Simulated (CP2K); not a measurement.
# F 1s spectrum of 1,3,5-trifluorobenzene

1,3,5-trifluorobenzene (C₆H₃F₃) as a free molecule: its F 1s excitations, computed by linear-response time-dependent DFT in CP2K (PBE with 45 % exact exchange, aug-cc-pVDZ basis) at a relaxed geometry; the core level is corrected by the GW2X method. Each line is drawn as a Gaussian of 0.5 eV full width. The dashed line marks the ionisation threshold.

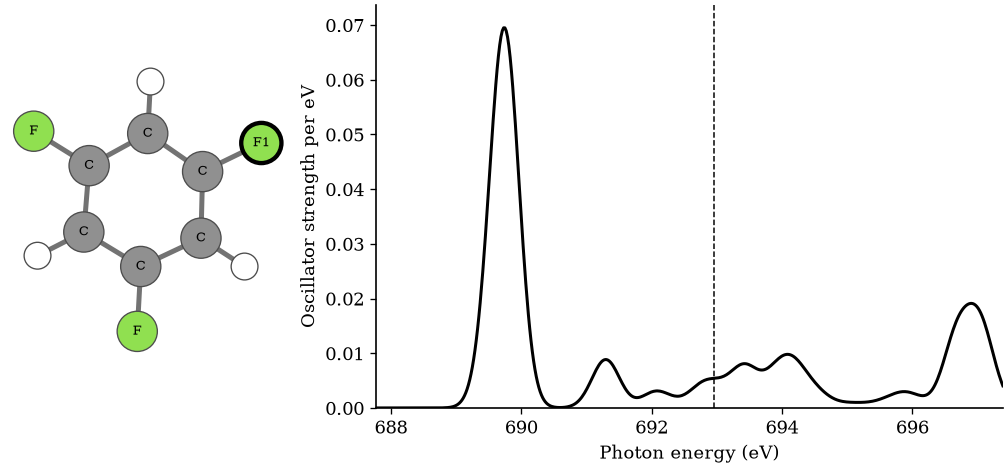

The first maximum lies at 689.7 eV, 3.2 eV below the threshold at 693.0 eV. F1 stands for three atoms with the same bonds; the curves are for one atom. Vibrations and relativity are left out; lines and thresholds can be off by up to about 3 eV. Above the threshold the continuum is cut into single lines by the finite basis, so their positions mean little.

Cost of the run (CP2K, core-level spectrum, PBEh(45%), all-electron, C6H3F3, 12 atoms, basis aug-cc-pVDZ): 40 s of wall time on 2 threads of Arm Neoverse V1, shared host.
